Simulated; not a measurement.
**AlN (honeycomb monolayer): band gap by G0W0 on PBE**

How far does one-shot GW move the PBE gap of AlN (honeycomb monolayer)?

Main program and level: unnamed code; PBE, then G0W0 on it, plane waves, PAW.

## (1) The starting structure

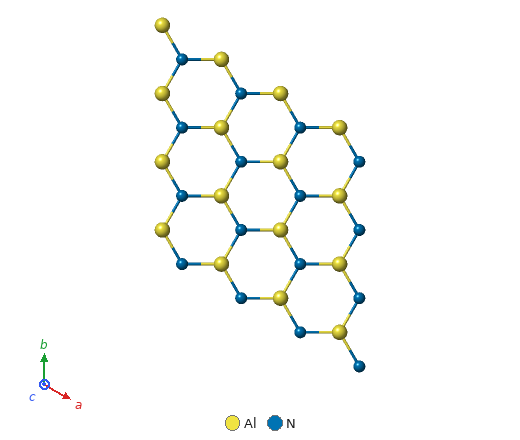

The starting structure, seen from above (aluminium yellow, nitrogen blue). 4×4×1 cells are drawn.

The cell holds 2 atoms: 1 Al and 1 N. Its edges and angles: a = 3.126 Å, b = 3.126 Å, c = 23.200 Å, α = 90.0°, β = 90.0°, γ = 120.0°. Vacuum lies along c.

The structure was relaxed with PBE. The runs that relaxed it are not among those shown. The Coulomb interaction is cut off across the vacuum.

## (2) The PBE band structure

The cheap functional maps the bands first; the places of the edges decide which points the dearer methods must see.

This step: DFT, PBE, plane waves, PAW; PAW set soft_1.

input.yaml

```yaml
crystal:
  lattice:
    - [3.1264613863, 0.0, 0.0]
    - [-1.5632306931, 2.7075949845, 0.0]
    - [0.0, 0.0, 23.2]
  atoms:
    - { symbol: Al, position: [0.3333333333, 0.6666666667, 0.5000000517] }
    - { symbol: "N", position: [0.6666666667, 0.3333333333, 0.4999999483] }
  periodic: [true, true, false]
kpoints:
  mp_grid: { grid: [9, 9, 1] }
  band_path:
    path:
      - [0, 0, 0]
      - [0.5, 0, 0]
      - [0.3333333333333, 0.3333333333333, 0]
      - [0, 0, 0]
    npoints: 10
hamiltonian:
  xc: pbe
  pseudopotentials: { kind: paw, paw: { folder: soft_1 } }
scf:
  occupations: { method: fermi_dirac, width: 0.02 }
  n_extra_bands: 4
output:
  eigenvalues: true
  write_density: true
  write_potential: true
  elf: true
  volumetric_format: npy
```

On the command line:

```console
> dft run input.yaml --threads 4 --pin off --max-ram 17510MiB --backend cpu --events-out ev --progress --plain --runs-dir out
```

Numbers of over 12 decimals in the logs are rounded to 6 here.

The log of the run:

```text
Warning: the atoms were moved onto the symmetric positions of the space group found under crystal.symmetry.tolerance 1.0e-5 (fractional; no operation is sought that the atoms, as they stand in a round, miss by more than twice it, and no atom is moved by as much as it), and the run uses the moved positions. Before a round's move an operation carried an atom to 2.40e-6 Å from where it should land, the largest such dist [...]
scf.n_extra_bands = 4 over 4 filled bands (N_el = 8.0): the run solves 8 bands
Engine: dft, aarch64-unknown-linux-gnu
Pseudopotentials: kind: paw
Pseudopotential: Al, paw, valence charge 3, recommended cutoff 420 eV (normal), soft_1/Al.paw
Pseudopotential: N, paw, valence charge 5, recommended cutoff 420 eV (normal), soft_1/N.paw
Functional definition: PBE
  parameter kappa = 0.804
  parameter beta = 0.066725
  exchange = pbe_x(kappa = kappa, mu = beta*pi^2/3)
  correlation = pbe_c(beta = beta)
Crystal: 2 atoms, lattice volume = 196.392 Å³
Basis set: ecut = 420 eV, 3809 PW (Γ)
Bands: 8, of which v1, the nominal top of the filled ones, is band 4 counted from 1 (3 counted from 0)
Symmetry: 12 space group operations
Space group: P-6m2 (ITA 187), of the structure as read, at distance tolerance 5.8e-5 Å
k-points: 12 of 81 (time reversal used)
Non-local potential: Al, projectors of the file, l = 0: 2, l = 1: 2, l = 2: 1
Non-local potential: N, projectors of the file, l = 0: 2, l = 1: 2, l = 2: 1
PAW form: soft (Blöchl's): semilocal exchange-correlation on the pseudo side does not see the compensation charge
PAW one-centre angular grid: Al, 110 points (default); XC on 64 Gauss nodes
PAW one-centre angular grid: N, 110 points (default); XC on 64 Gauss nodes
Initial density: superposition of atomic densities (neutral atoms: chi_scale 0, normalization atom)
Initial wavefunctions: pseudopotential atomic-orbital guess
Functional: x = pbe(κ = 0.804, μ = 0.219515), c = pbe(β = 0.066725)
SCF iter   1: F=—  HF=-927.118324 eV  |F-HF|=—  |Δ(HF+E_count)|=         —  Δρ=6.84e-2  dr2=1.28e1  ethr=3.10e-3  ⟨swp⟩=10.8  Hψ=1242  notcnv=0
preconditioner: auto → none  [insulator: Δε(μ)=6.060 eV  Ē_g=15.221 eV  σ=0.020 eV  W_gap=1.00  n_scr=10 (ndim 8)  ℏωp=7.5 eV  f_vac=0.744  D(μ)=0.00/eV (n_scr^D=0)  ε∞_Penn≈1.2]
SCF iter   2: F=—  HF=-924.210848 eV  |F-HF|=—  |Δ(HF+E_count)|=    2.91e0  Δρ=4.81e-2  dr2=3.52e0  ethr=3.10e-3  ⟨swp⟩=4.9  Hψ=443  notcnv=0
SCF iter   3: F=—  HF=-923.280641 eV  |F-HF|=—  |Δ(HF+E_count)|=   9.30e-1  Δρ=1.05e-2  dr2=1.63e-1  ethr=3.10e-3  ⟨swp⟩=3.6  Hψ=335  notcnv=0
SCF iter   4: F=—  HF=-923.250869 eV  |F-HF|=—  |Δ(HF+E_count)|=   2.98e-2  Δρ=3.08e-3  dr2=3.30e-2  ethr=2.04e-3  ⟨swp⟩=4.7  Hψ=304  notcnv=0
SCF iter   5: F=—  HF=-923.241698 eV  |F-HF|=—  |Δ(HF+E_count)|=   9.17e-3  Δρ=1.18e-3  dr2=4.88e-3  ethr=4.13e-4  ⟨swp⟩=3.4  Hψ=215  notcnv=0
SCF iter   6: F=—  HF=-923.240135 eV  |F-HF|=—  |Δ(HF+E_count)|=   1.56e-3  Δρ=1.52e-4  dr2=5.44e-5  ethr=6.10e-5  ⟨swp⟩=4.0  Hψ=222  notcnv=0
SCF iter   7: F=—  HF=-923.240104 eV  |F-HF|=—  |Δ(HF+E_count)|=   3.01e-5  Δρ=4.44e-5  dr2=7.10e-6  ethr=6.80e-7  ⟨swp⟩=2.5  Hψ=182  notcnv=0
SCF iter   8: F=-923.240102 eV  HF=-923.240102 eV  |F-HF|=3.98e-9  |Δ(HF+E_count)|=   1.97e-6  Δρ=3.94e-6  dr2=1.36e-8  ethr=1.25e-9  ⟨swp⟩=6.2  Hψ=877  notcnv=0
SCF 1 converged in 8 iterations: F = -923.240102 eV  dr2 = 1.36e-8
  greatest PAW one-centre occupation: 0.791 electrons in one spin orbital (limit 2), on the N atom at site 1 (counted from 0), in its partial waves of l = 0
NSCF: frozen V_eff on 31 k-points
WARN: The output density's exchange-correlation potential varies sharply where the density is thin. Do not read a vacuum level from v_tot or v_xc, or from such a field of the output density. On a cell that repeats whose density bears no net charge and no dipole along the vacuum's axis use v_es (v_loc + v_h of the components); under efield.dipole_correction with no amplitude use v_es + v_field, which holds any externa [...]
SCF converged after 8 iterations
Free energy (F): -923.240102 eV
Harris-Foulkes:  -923.240102 eV  (|F-HF|=3.98e-9)
Internal energy: -923.240102 eV  (E = F + TS)
E sigma→0 (E₀):  -923.240102 eV
Fermi energy:    -3.858906 eV
--- Per-component energies (eV) ---
  E_band       = -80.289777
  E_kinetic    = 153.000333
  E_local      = -3797.040377  (includes V_loc(G=0)·N_el)
  E_nonlocal   = 45.117852
  E_hartree    = 1823.620327
  E_xc         = -97.289874
  E_vxc        = -104.497367  (∫ρ·V_xc dr)
  E_paw        = -597.888912  (= ΣΔE_a)
  E_vpaw       = -24.109474  (= ΣTr[D̂ρ^β])
  E_aug_tail   = 0.000868  (compensation charges beyond the density's cutoff)
  E_ewald      = 1547.239682
  E_smearing   = -0.000000  (= −TS)
  E_closure    = 0.000000  (closes the sum)
  Σ components = -923.240102   (vs F -923.240102, Δ=0.00e0)
--- Band table (eV; the first three rows and the last of 12) ---
  k-point 0: bands = ["-18.9887", "-7.5693", "-6.0321", "-6.0321", "-2.4131", "-0.4459 (-0.4517°)", "0.1763", "0.6965"]
  k-point 1: bands = ["-18.8580", "-7.4016", "-6.6742", "-6.1285", "-1.9774", "-0.2480 (-0.2524°)", "0.4627", "0.9128"]
  k-point 2: bands = ["-18.4993", "-7.9734", "-6.9275", "-6.3584", "-1.0666", "0.2435 (0.2424°)", "1.2497", "1.5189"]
  k-point 11: bands = ["-17.4203", "-9.1449", "-8.9152", "-5.3187", "0.7131", "2.7670", "2.9793", "3.8243"]
  ° read free of the cell's end (the report's vacuum.weakly_bound_levels)
```

Run time: 1.8 s. Hardware: 4 threads of Arm Neoverse V1, shared host; peak memory 0.4 GiB; 6.3 s of CPU time.

Numbers from this step:

```
filled bands                    : 4
gap                             : 2.906 eV
valence top at                  : K
conduction bottom at            : Γ
least direct gap                : 3.619 eV
cell height                     : 23.20 Å
thickness between outer atoms   : 1.78e-15 Å
ionisation potential (top face) : 5.319 eV
electron affinity (top face)    : 2.413 eV
```

The gap is indirect, with the least direct gap 0.71 eV higher.

The electronic bands at the labelled points (eV, zero at the top of the highest nominally filled band; v1 is the highest filled band, c1 the lowest empty one):

| point | v4 | v3 | v2 | v1 | c1 | c2 | c3 | c4 |
| --- | --- | --- | --- | --- | --- | --- | --- | --- |
| Γ | -13.67 | -2.25 | -0.71 | -0.71 | 2.91 | 4.87 | 5.49 | 6.02 |
| M | -12.29 | -4.82 | -1.45 | -0.29 | 5.32 | 6.14 | 8.31 | 9.53 |
| K | -12.10 | -3.83 | -3.60 | 0.00 | 6.03 | 8.09 | 8.30 | 9.14 |
| Γ | -13.67 | -2.25 | -0.71 | -0.71 | 2.91 | 4.87 | 5.49 | 6.02 |

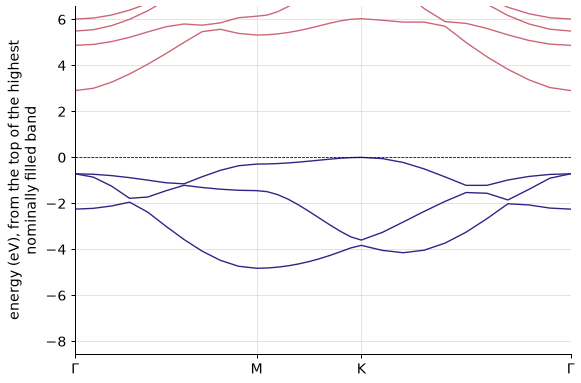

Electronic bands along the path; lines of filled and empty bands in two colours.

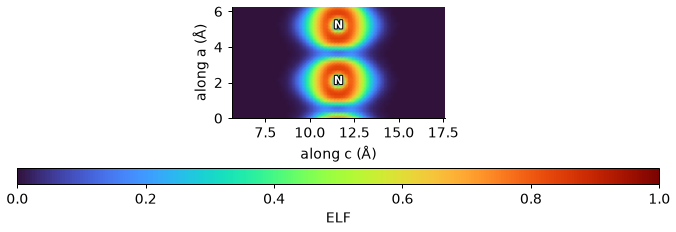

ELF in the ca plane at fractional y = 0.333, with atoms of N within 0.2 Å of it. It is the smooth field of the valence electrons, not physical close to the nuclei. The far vacuum is left out of the map.

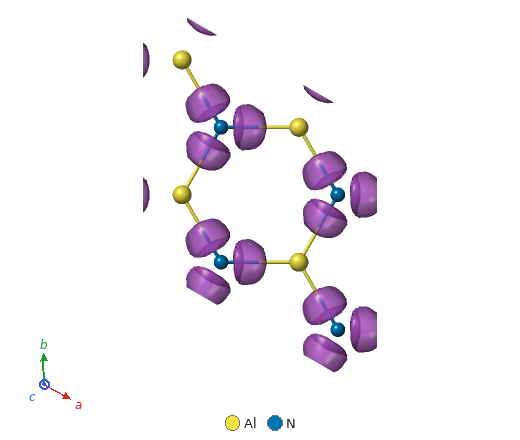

Surface of ELF = 0.81. 2×2×1 cells are drawn.

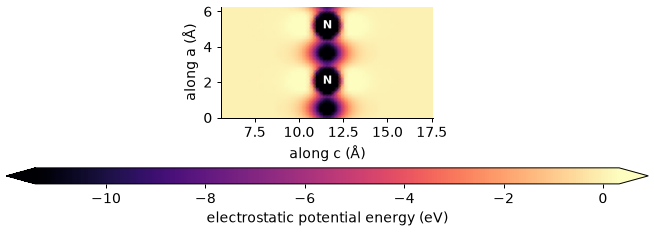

Electrostatic potential energy in the ca plane at fractional y = 0.333, with atoms of N within 0.2 Å of it. With pseudopotentials it is smooth inside the atoms' cores, unlike the true potential. The far vacuum is left out of the map.

## (3) The quasiparticle correction

G0W0 replaces the xc potential by the self-energy, built once from these orbitals. Only a window of levels is corrected, while the sums run over the empty bands that the input names. This step takes PAW set soft_1 files.

This step: G0W0 on PBE, plane waves, PAW; PAW set soft_1.

input.yaml, the sections that differ from step 2:

```yaml
kpoints:
  mp_grid: { grid: [6, 6, 1] }
scf:
  occupations: { method: fixed }
  convergence: { dr2_threshold: 1.0e-10 }
gw:
  n_empty_bands: 380
  ecut_chi: 90.0
  qp_bands: [v2, c2]
  qp_kpoints: band_edges
  screening: { model: contour_deformation }
# crystal, hamiltonian: as in step 2
# output: removed
```

The log of the run:

```text
[...]
Crystal: 2 atoms, lattice volume = 196.392 Å³
Basis set: ecut = 420 eV, 3809 PW (Γ)
Bands: 8, of which v1, the nominal top of the filled ones, is band 4 counted from 1 (3 counted from 0)
Symmetry: 12 space group operations
[...]
k-points: 7 of 36 (time reversal used)
[...]
SCF iter   1: F=—  HF=-927.117952 eV  |F-HF|=—  |Δ(HF+E_count)|=         —  Δρ=6.85e-2  dr2=1.28e1  ethr=3.10e-3  ⟨swp⟩=6.3  Hψ=454  notcnv=0  defer=14
[...]
SCF iter  10: F=-923.239321 eV  HF=-923.239321 eV  |F-HF|=1.01e-11  |Δ(HF+E_count)|=  3.51e-10  Δρ=7.52e-8  dr2=1.71e-11  ethr=1.25e-12  ⟨swp⟩=7.0  Hψ=487  notcnv=0
SCF 1 converged in 10 iterations: F = -923.239321 eV  dr2 = 1.71e-11
[...]
NSCF: frozen V_eff on 7 k-points
G₀W₀ screening: q 1/7
[... further progress lines ...]
SCF converged after 10 iterations
Free energy (F): -923.239321 eV
[...]
Internal energy: -923.239321 eV  (E = F + TS)
E sigma→0 (E₀):  -923.239321 eV
Fermi energy:    -5.316924 eV
[...]
--- Band table (eV; the first three rows and the last of 7) ---
[...]
° read free of the cell's end (the report's vacuum.weakly_bound_levels)
--- G₀W₀: contour deformation, 6 samples at zero and on the imaginary axis and 3 off it, 36 q-points, 380 empty bands' worth ---
  eigenvalues of the whole cell's RPA ε∞ on this k-mesh (on a slab, of 1 + 4πα/V) = 1.1064, 1.4620, 1.4620; static W/v taken at q = 0 is 0.794292
  gw.qp_kpoints: band_edges: 7 of 7 stored k-points solved, in 1 pass; an edge of the gap read off the rows below is read off those points alone
    ik  band        ε_KS         Σx   Σc(E_QP)       V_xc       Z   E_QP_lin       E_QP  E_QP is
     0     3     -6.0299   -22.1245     2.9957   -17.8002  0.7686    -7.3901    -7.3586  root
     0     4     -6.0299   -22.1245     2.9957   -17.8002  0.7686    -7.3901    -7.3586  root
     0     5     -2.4122    -4.3268    -2.2698    -7.6043  0.8520    -1.3923    -1.4044  root
     0     6     -0.4455    -1.6766    -1.0949    -3.3460  0.9054     0.1321     0.1290  root
     1     3     -7.1971   -17.2771     2.8126   -12.7861  0.7541    -8.9552    -8.8755  root
     1     4     -6.2320   -22.0592     3.0406   -17.6554  0.7671    -7.6298    -7.5953  root
     1     5     -1.5539    -4.1348    -2.1862    -7.3215  0.8509    -0.5406    -0.5534  root
     1     6     -0.0202    -2.2548    -1.3384    -4.2994  0.8884     0.6918     0.6860  root
     2     3     -6.5966   -21.9798     3.1310   -17.4286  0.7642    -8.0565    -8.0168  root
     2     4     -6.2601   -18.0824     2.6046   -13.9118  0.7628    -7.8821    -7.8260  root
     2     5      0.0004    -4.0084    -2.5939    -7.6964  0.8383     1.1137     1.0945  root
     2     6      0.4681    -4.4452    -2.5596    -8.1395  0.8289     1.6244     1.6027  root
     3     3     -6.7627   -21.9543     3.1732   -17.3377  0.7629    -8.2479    -8.2060  root
     3     4     -5.6085   -19.1308     2.5632   -15.1125  0.7649    -7.1067    -7.0636  root
     3     5      0.0030    -3.7091    -2.9335    -7.7265  0.8319     1.1058     1.0869  root
     3     6      0.8226    -5.2113    -3.3231    -9.8530  0.8211     2.1715     2.1412  root
     4     3     -6.8450   -21.6374     3.1364   -17.0543  0.7623    -8.3351    -8.2918  root
     4     4     -6.5338   -17.7778     2.6516   -13.5215  0.7609    -8.2011    -8.1385  root
     4     5     -0.3200    -3.6893    -2.3236    -7.0328  0.8456     0.7157     0.6999  root
     4     6      0.5109    -3.9304    -2.1537    -7.1204  0.8430     1.5646     1.5471  root
     5     3     -7.5593   -21.2231     3.2739   -16.4308  0.7553    -9.1321    -9.0777  root
     5     4     -5.6524   -18.9550     2.5422   -14.9488  0.7653    -7.1604    -7.1163  root
     5     5      0.4014    -4.1352    -2.9697    -8.2422  0.8243     1.5612     1.5386  root
     5     6      1.4338    -4.4459    -3.0157    -8.6579  0.8151     2.6610     2.6301  root
     6     3     -8.9134   -20.3371     3.6420   -15.0780  0.7356   -10.6189   -10.5304  root
     6     4     -5.3169   -19.5490     2.5252   -15.6268  0.7658    -6.7514    -6.7138  root
     6     5      0.7140    -3.9205    -3.2701    -8.3349  0.8164     1.8821     1.8582  root
     6     6      2.7682    -5.2379    -3.7217   -10.2378  0.7666     4.1065     4.0465  root
```

The job ended after 91 s (4 threads; peak memory 2.5 GiB).

This step gave:

```yaml
bands_summed: 384
plane_waves_in_the_screening_matrix: 413
q_points_in_the_mesh: 36
g0w0_gap_on_the_mesh: 5.309 eV
k_of_the_valence_top: 0.3333, 0.3333, 0
k_of_the_conduction_bottom: 0, 0, 0
starting_gap_on_the_mesh: 2.905 eV
z_at_the_valence_top: 0.7658
z_at_the_conduction_bottom: 0.8520
least_direct_g0w0_gap_on_the_computed_points: 5.954 eV
```

The gap on the mesh goes from 2.90 eV to 5.31 eV, a correction of +2.40 eV. Between the two edge states, bare exchange in place of the xc potential would open the gap by 7.20 eV, and correlation takes back 4.79 eV.

Limits: finite bands, cutoff and mesh; coarse mesh for a sheet. v1 is the top filled band, c1 the lowest empty one. Levels before and after the correction, in eV, zero at the valence-band top of each column:

|  | conduction bottom | valence top |
| --- | --- | --- |
| Kohn-Sham | 2.90 | 0.00 |
| G0W0 | 5.31 | 0.00 |

|  | level | occupation | energy (eV) |
| --- | --- | --- | --- |
| Kohn-Sham | Γ v2-v1 | 2 | -0.713 |
| Kohn-Sham | Γ c1 | 0 | 2.905 |
| Kohn-Sham | Γ c2 | 0 | 4.871 |
| Kohn-Sham | (0.333 0.333 0) v2 | 2 | -3.596 |
| Kohn-Sham | (0.333 0.333 0) v1 | 2 | 0.000 |
| Kohn-Sham | (0.333 0.333 0) c1 | 0 | 6.031 |
| Kohn-Sham | (0.333 0.333 0) c2 | 0 | 8.085 |
| G0W0 | Γ v2-v1 | 2 | -0.645 |
| G0W0 | Γ c1 | 0 | 5.309 |
| G0W0 | Γ c2 | 0 | 6.843 |
| G0W0 | (0.333 0.333 0) v2 | 2 | -3.817 |
| G0W0 | (0.333 0.333 0) v1 | 2 | 0.000 |
| G0W0 | (0.333 0.333 0) c1 | 0 | 8.572 |
| G0W0 | (0.333 0.333 0) c2 | 0 | 10.760 |

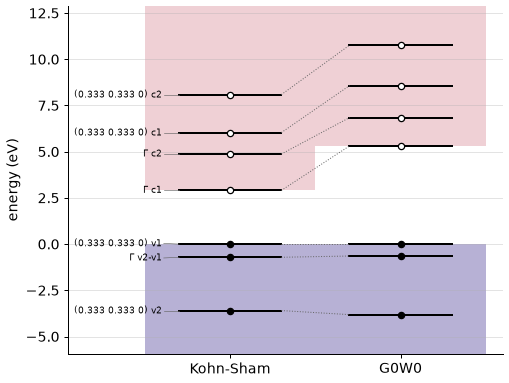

Levels before and after the correction. Shaded: valence and conduction bands. Filled marks are occupied levels, open marks empty ones.

The parts of the quasiparticle energy at the two band edges (eV; QP = start + Σx + Σc − Vxc):

| run | edge | start | Σx | Σc | Vxc | Z | QP |
| --- | --- | --- | --- | --- | --- | --- | --- |
| G0W0 | valence top | -5.32 | -19.55 | 2.53 | -15.63 | 0.77 | -6.71 |
| G0W0 | conduction bottom | -2.41 | -4.33 | -2.27 | -7.60 | 0.85 | -1.40 |

## (4) Outcome

```yaml
pbe_gap: 2.91 eV, indirect
g0w0_gap_on_the_mesh: 5.31 eV, from k = (0.333, 0.333, 0.000) to k = Γ
gw_settings: 6×6×1 mesh, 380 empty bands, screening to 90 eV, PAW set soft_1 files
known_limits: not at the basis limit; coarse mesh for a sheet
```

In words: G0W0 changes the gap by +2.40 eV, from 2.90 eV to 5.31 eV on the mesh: the valence edge shifts by −1.40 eV and the conduction edge by +1.01 eV on the run's own scale; in a sheet such absolute shifts are far from their band limit. Z is 0.77 and 0.85 at the edges, as usual for well-defined quasiparticles. The GW step took 91 s, about 50 times the 1.8 s of the PBE step. The run is at finite bands, cutoff and mesh; with a second rung (384 bands and 90 eV gave 5.31 eV, 703 bands and 135 eV 5.45 eV), a line in one over the bands estimates the limit at 5.61 eV on this mesh. The mesh in the plane is coarse for a sheet; gap and any exciton binding can still move on denser ones.

[Paths, hosts, dates, memory and timing lines, banners, echoed tables and standing remarks are left out of the program output.]

[Logs are printed without paths, hosts, clocks, repeated set-up lines and the standing remarks that a program may print on its own settings, such as how far it seeks lower states.]

[Runs of the session that timed out or met a known fault of the program may be left out.]

[Cells called generated may have been cut or substituted from an entry of the Crystallography Open Database or the Materials Project.]

[Hosts, paths, dates, database ids (printed as entryN), source tags and the programs' standing remarks are cut or masked in the printed files.]
